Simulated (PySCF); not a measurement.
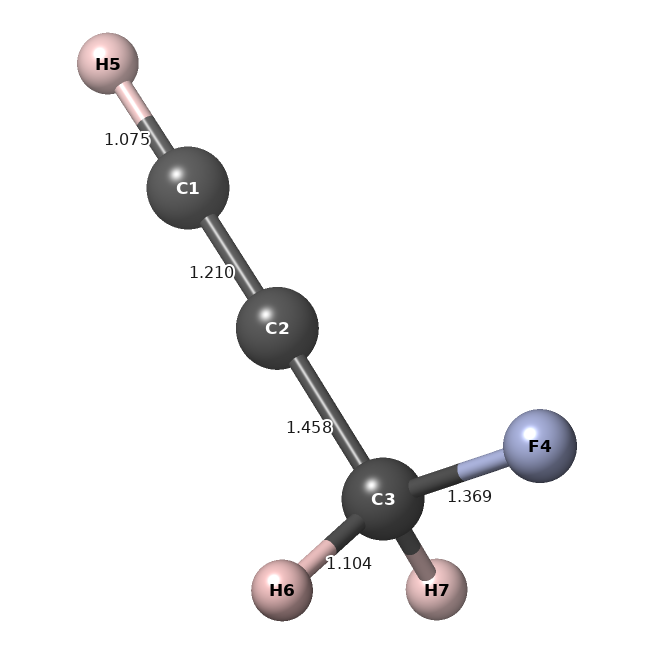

Bond lengths are marked in Å; every bond is drawn as one stick. The computed structure is the end point of a PBE0-D3(BJ)/def2-SVP optimisation. No frequency run is at hand to confirm it as a minimum.

**Assign a bond order to each marked bond.**

C1–C2 triple; C1–H5 single; C2–C3 single; C3–F4 single; C3–H6 single.

**Give the structure as SMILES.**

C#CCF

Timing: the PBE0-D3(BJ)/def2-SVP geometry optimisation behind this (7 atoms in its input) needed 7.9 s on one thread of Arm Neoverse V1, with a peak memory of 0.3 GiB. The host was shared with other jobs, which can slow a run.
